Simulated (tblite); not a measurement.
# GFN1-xTB run of GeAsH5O (SMILES O[AsH][GeH3])

Aim: the electronic atomisation energy of GeAsH5O at GFN1-xTB, from 5 runs. 

Program for the calculation: tblite 0.8.0.

18 further runs of the same task are left out: 18 set aside as unsound or not needed.

## Step 1: Starting point

The species is GeAsH5O (8 atoms), meant as a singlet with charge 0. As SMILES, `O[AsH][GeH3]`. The shape was relaxed beforehand at GFN1-xTB. This is one conformer, not always the lowest.

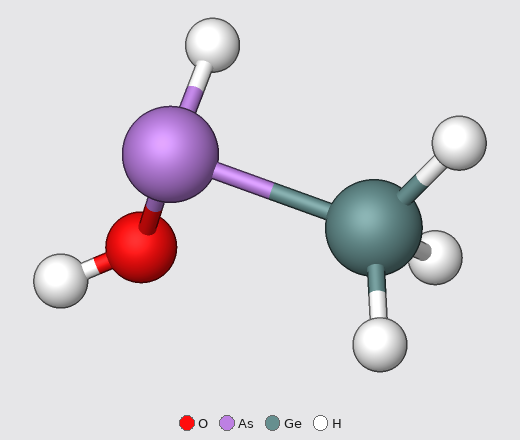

Viewed from a chosen angle; oxygen red, arsenic purple, germanium teal, hydrogen white.

## Step 2: The harmonic vibrations at GFN1-xTB

File input.xyz:

```xyz
8

O     -1.363380     0.430657    -1.268803
As    -0.593826     1.221899     0.154467
Ge     0.718899    -0.672831     0.685381
H     -2.281266     0.626170    -1.445733
H      0.511513     1.835000    -0.651642
H      1.971052    -0.384163     1.442299
H      1.138557    -1.457253    -0.512432
H     -0.009649    -1.656577     1.540763
```

File job.py:

```python
import json
import numpy as np
from tblite.interface import Calculator
from tblite.interface import symbols_to_numbers
from ase.data import atomic_masses

symbols = list(map(str, np.loadtxt("input.xyz", skiprows=2, usecols=0, dtype=str, ndmin=1)))
numbers = np.array(symbols_to_numbers(symbols))
positions = np.loadtxt("input.xyz", skiprows=2, usecols=(1, 2, 3), ndmin=2) / 0.529177210903

calc = Calculator("GFN1-xTB", numbers, positions, charge=0, uhf=0)
calc.set("verbosity", 0)
calc.set("accuracy", 0.01)
sp = calc.singlepoint()
h = 0.005  # bohr
n = positions.size
H, D = np.zeros((n, n)), np.zeros((n, 3))
for a in range(n):
    g, d = [], []
    for sign in (1, -1):
        x = positions.ravel().copy()
        x[a] += sign * h
        calc.update(x.reshape(-1, 3))
        y = calc.singlepoint()
        g.append(y.get('gradient').ravel())
        d.append(y.get('dipole'))
    H[a], D[a] = (g[0] - g[1]) / (2 * h), (d[0] - d[1]) / (2 * h)
mass = np.repeat(atomic_masses[numbers], 3)
H = (H + H.T) / 2 / np.sqrt(np.outer(mass, mass))
# project out translations and rotations
com = positions - atomic_masses[numbers] @ positions / atomic_masses[numbers].sum()
T = [np.tile(v, len(numbers)) for v in np.eye(3)] + [np.cross(com, v).ravel() for v in np.eye(3)]
U, sv, _ = np.linalg.svd((np.array(T) * np.sqrt(mass)).T)
Q = U[:, (sv > 1e-3 * sv.max()).sum():]
w, V = np.linalg.eigh(Q.T @ H @ Q)
freq = np.sign(w) * np.sqrt(np.abs(w)) * 5140.487
inten = (((Q @ V).T / np.sqrt(mass)) @ D) ** 2
inten = inten.sum(axis=1) * 974.88
print(f"E = {sp.get('energy'):.8f} Eh, max gradient {np.abs(sp.get('gradient')).max():.2e} Eh/bohr")
print("mode   frequency/cm^-1   IR/(km/mol)")
for i, (v, s) in enumerate(zip(freq, inten), 1):
    print(f"{i:4d} {v:14.2f} {s:14.3f}")
zpe = freq[freq > 0].sum() / 2 / 219474.63
print(f"imaginary modes: {(freq < -10).sum()}, zero-point energy {zpe:.6f} Eh = {zpe * 27.211386:.4f} eV")
out = {k: np.asarray(sp.get(k)).tolist() for k in ("energy", "gradient", "charges", "dipole", "orbital-energies", "orbital-occupations")}
out.update(symbols=symbols, positions=(positions * 0.529177210903).tolist(), frequencies=freq.tolist(), intensities=inten.tolist(), zpe=zpe)
json.dump(out, open("results.json", "w"))
```

Run with:

```console
$ python job.py
```

Log:

```text
E = -11.45359361 Eh, max gradient 1.44e-05 Eh/bohr
mode   frequency/cm^-1   IR/(km/mol)
   1          78.45          8.031
   2          89.66        128.528
   3         169.81        106.580
   4         281.27          0.867
   5         381.78         46.280
   6         428.34         49.931
   7         567.03        240.901
   8         639.75         35.219
   9         714.67        182.371
  10         790.68        543.319
  11         823.26         60.453
  12         867.77        142.065
  13         882.36        160.265
  14        1961.93        571.108
  15        2143.48        556.412
  16        2151.83        502.093
  17        2163.92        183.444
  18        3730.86         75.469
imaginary modes: 0, zero-point energy 0.042982 Eh = 1.1696 eV
```

Run time: 0.94 s. Hardware: 1 thread of Intel Xeon at 2.70GHz, shared host.

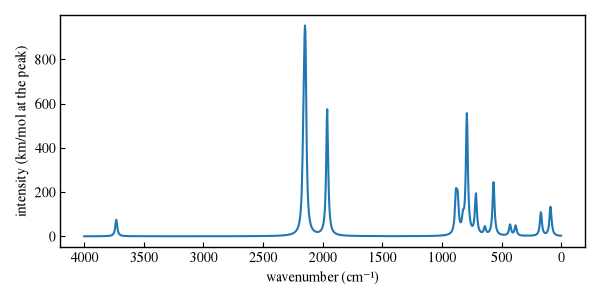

Harmonic infrared spectrum, unscaled, lines broadened by 10 cm⁻¹.

## Step 3: The As atom: a single-point energy at GFN1-xTB

File start.xyz:

```xyz
1

As     0.000000     0.000000     0.000000
```

File calc.py:

```python
import json
import numpy as np
from tblite.interface import Calculator
from tblite.interface import symbols_to_numbers

symbols = list(map(str, np.loadtxt("start.xyz", skiprows=2, usecols=0, dtype=str, ndmin=1)))
numbers = np.array(symbols_to_numbers(symbols))
positions = np.loadtxt("start.xyz", skiprows=2, usecols=(1, 2, 3), ndmin=2) / 0.5291772

tb = Calculator("GFN1-xTB", numbers, positions, charge=0, uhf=3)
tb.set("verbosity", 0)
tb.set("accuracy", 0.1)
tb.add("spin-polarization", 1.0)
res = tb.singlepoint()

print(f"Energy: {res.get('energy') * 27.211386:.8f} eV")
eps = np.atleast_2d(res.get("orbital-energies")) * 27.211386
occ = np.atleast_2d(res.get("orbital-occupations"))
filled = occ.sum(axis=0) if eps.shape[0] == 1 else occ[0]
homo = np.nonzero(filled > 0.5)[0].max()
print("  MO   occupation   energy/eV")
for i in range(max(0, homo - 4), min(eps.shape[1], homo + 5)):
    print(f"{i + 1:4d} {filled[i]:10.4f} {eps[0, i]:12.4f}")
mu = res.get("dipole") * 2.541746
print(f"Dipole moment: {np.linalg.norm(mu):.4f} D, components " + " ".join(f"{c:.4f}" for c in mu))
q = res.get("charges")
print("Charges:", " ".join(f"{s}{i + 1}={c:+.4f}" for i, (s, c) in enumerate(zip(symbols, q))))
out = {k: np.asarray(res.get(k)).tolist() for k in ("energy", "gradient", "charges", "dipole", "orbital-energies", "orbital-occupations")}
out.update(symbols=symbols, positions=(positions * 0.529177210903).tolist())
json.dump(out, open("results.json", "w"))
```

Run the same way, it converges to -2.26048 Eh (log not shown).

## Step 4: The Ge atom: the energy at GFN1-xTB

File geom.xyz:

```xyz
1

Ge     0.000000     0.000000     0.000000
```

File run.py:

```python
"""GFN1-xTB single point"""
import json
import numpy as np
from tblite.interface import Calculator
from tblite.interface import symbols_to_numbers

symbols = list(map(str, np.loadtxt("geom.xyz", skiprows=2, usecols=0, dtype=str, ndmin=1)))
numbers = np.array(symbols_to_numbers(symbols))
positions = np.loadtxt("geom.xyz", skiprows=2, usecols=(1, 2, 3), ndmin=2) / 0.529177210903

calculator = Calculator("GFN1-xTB", numbers, positions, charge=0, uhf=2)
calculator.set("accuracy", 0.1)
calculator.add("spin-polarization", 1.0)
sp = calculator.singlepoint()

print(f"E(total): {sp.get('energy'):.8f} Eh")
eps = np.atleast_2d(sp.get("orbital-energies")) * 27.211386
occ = np.atleast_2d(sp.get("orbital-occupations"))
filled = occ.sum(axis=0) if eps.shape[0] == 1 else occ[0]
homo = np.nonzero(filled > 0.5)[0].max()
print(f"HOMO {eps[0, homo]:.4f} eV")
if homo + 1 < eps.shape[1]:
    print(f"LUMO {eps[0, homo + 1]:.4f} eV, gap {eps[0, homo + 1] - eps[0, homo]:.4f} eV")
mu = sp.get("dipole") * 2.541746
print(f"dipole: {np.linalg.norm(mu):.4f} D, components " + " ".join(f"{c:.4f}" for c in mu))
q = sp.get("charges")
print("Charges:", " ".join(f"{s}{i + 1}={c:+.4f}" for i, (s, c) in enumerate(zip(symbols, q))))
out = {k: np.asarray(sp.get(k)).tolist() for k in ("energy", "gradient", "charges", "dipole", "orbital-energies", "orbital-occupations")}
out.update(symbols=symbols, positions=(positions * 0.529177210903).tolist())
json.dump(out, open("results.json", "w"))
```

Run the same way, it converges to -1.54255 Eh (log not shown).

## Step 5: The H atom: the energy at GFN1-xTB

File geom.xyz:

```xyz
1

H      0.000000     0.000000     0.000000
```

File xtb_job.py:

```python
"""GFN1-xTB single point"""
import json
import numpy as np
from tblite.interface import Calculator
from tblite.interface import symbols_to_numbers

symbols = list(map(str, np.loadtxt("geom.xyz", skiprows=2, usecols=0, dtype=str, ndmin=1)))
numbers = np.array(symbols_to_numbers(symbols))
positions = np.loadtxt("geom.xyz", skiprows=2, usecols=(1, 2, 3), ndmin=2) / 0.5291772

calculator = Calculator("GFN1-xTB", numbers, positions, charge=0, uhf=1)
calculator.set("accuracy", 0.1)
calculator.add("spin-polarization", 1.0)
res = calculator.singlepoint()

print(f"Total energy: {res.get('energy') * 27.211386:.8f} eV")
eps = np.atleast_2d(res.get("orbital-energies")) * 27.211386
occ = np.atleast_2d(res.get("orbital-occupations"))
filled = occ.sum(axis=0) if eps.shape[0] == 1 else occ[0]
homo = np.nonzero(filled > 0.5)[0].max()
print(f"HOMO {eps[0, homo]:.4f} eV")
if homo + 1 < eps.shape[1]:
    print(f"LUMO {eps[0, homo + 1]:.4f} eV, gap {eps[0, homo + 1] - eps[0, homo]:.4f} eV")
mu = res.get("dipole") * 2.541746
print(f"|mu|: {np.linalg.norm(mu):.4f} D, components " + " ".join(f"{c:.4f}" for c in mu))
q = res.get("charges")
print("Charges:", " ".join(f"{s}{i + 1}={c:+.4f}" for i, (s, c) in enumerate(zip(symbols, q))))
out = {k: np.asarray(res.get(k)).tolist() for k in ("energy", "gradient", "charges", "dipole", "orbital-energies", "orbital-occupations")}
out.update(symbols=symbols, positions=(positions * 0.529177210903).tolist())
json.dump(out, open("results.json", "w"))
```

Run with:

```console
$ python xtb_job.py
```

Log:

```text
------------------------------------------------------------
  cycle        total energy    energy error   density error
------------------------------------------------------------
      1    -0.4372419744618  -4.3724197E-01   5.0000000E-01
      2    -0.4372419744618   0.0000000E+00   3.0000000E-01
      3    -0.4372419744618   0.0000000E+00   1.7998200E-05
      4    -0.4372419744618   0.0000000E+00   1.4044321E-14
------------------------------------------------------------

 total:                                   0.001 sec
Total energy: -11.89796014 eV
HOMO -12.8725 eV
LUMO -4.1209 eV, gap 8.7516 eV
|mu|: 0.0000 D, components 0.0000 0.0000 0.0000
Charges: H1=+0.0000
```

Run time: 0.35 s. Hardware: 1 thread of Intel Xeon at 2.70GHz, shared host.

## Step 6: The O atom: a single-point energy at GFN1-xTB

File run.py:

```python
# GFN1-xTB single point with ASE
import json
import numpy as np
from ase import Atoms
from ase.units import Bohr
from tblite.ase import TBLite
from ase.units import kcal, mol as mol_
from ase.units import Debye

system = Atoms(["O"], positions=Bohr * np.array([
    [0.000000, 0.000000, 0.000000],
]))
start = system.get_positions()

system.calc = TBLite(
    method="GFN1-xTB",
    charge=0,
    multiplicity=3,
    accuracy=0.1,
    spin_polarization=1.0,
)
print(f"Energy: {system.get_potential_energy() / (kcal / mol_):.6f} kcal/mol")
print(f"Dipole: {np.linalg.norm(system.get_dipole_moment()) / Debye:.4f} D")
for a, q in zip(system, system.get_charges()):
    print(f"{a.symbol}{a.index + 1} {q:+.4f}")
json.dump(dict(energy=system.get_potential_energy(), forces=system.get_forces().tolist(), dipole=system.get_dipole_moment().tolist(), charges=system.get_charges().tolist(),
               symbols=system.get_chemical_symbols(), start=start.tolist(), final=system.positions.tolist()), open("results.json", "w"))
```

Run the same way, it converges to -4.40654 Eh (log not shown).

## Step 7: Outcome

At GFN1-xTB:

| quantity | value |
| --- | --- |
| molecule: total energy | -11.45359 Eh |
| molecule: dipole moment | 2.69 D |
| molecule: HOMO energy | -11.60 eV |
| molecule: LUMO energy | -7.65 eV |
| molecule: HOMO–LUMO gap | 3.95 eV |
| molecule: largest force on an atom | 0.001 eV/Å |
| molecule: lowest harmonic wavenumber | 78 cm⁻¹ |
| molecule: highest harmonic wavenumber | 3731 cm⁻¹ |
| molecule: zero-point energy | 112.8 kJ/mol |
| As atom: total energy | -2.26048 Eh |
| As atom: dipole moment | 0.00 D |
| As atom: HOMO energy (as the program lists it) | -9.38 eV |
| As atom: LUMO energy (as the program lists it) | -2.25 eV |
| As atom: largest force on an atom | 0.000 eV/Å |
| Ge atom: total energy | -1.54255 Eh |
| Ge atom: dipole moment | 0.00 D |
| Ge atom: HOMO energy (as the program lists it) | -8.77 eV |
| Ge atom: LUMO energy (as the program lists it) | -3.45 eV |
| Ge atom: largest force on an atom | 0.000 eV/Å |
| H atom: total energy | -0.43724 Eh |
| H atom: dipole moment | 0.00 D |
| H atom: HOMO energy (as the program lists it) | -12.87 eV |
| H atom: largest force on an atom | 0.000 eV/Å |
| O atom: total energy | -4.40654 Eh |
| O atom: dipole moment | 0.00 D |
| O atom: largest force on an atom | 0.000 eV/Å |
| electronic atomisation energy | 28.784 eV |

What this shows: Taking the molecule apart into free atoms costs 28.78 eV (2777 kJ/mol), before zero-point energy and without spin-orbit coupling. Tight-binding and semi-empirical models aren't fitted to free atoms, so this value can be far from the true one. All 18 modes (molecule) are real, so the shape is a minimum at this level. Mulliken charges (molecule) run from -0.51 on O1 to +0.36 on H4.
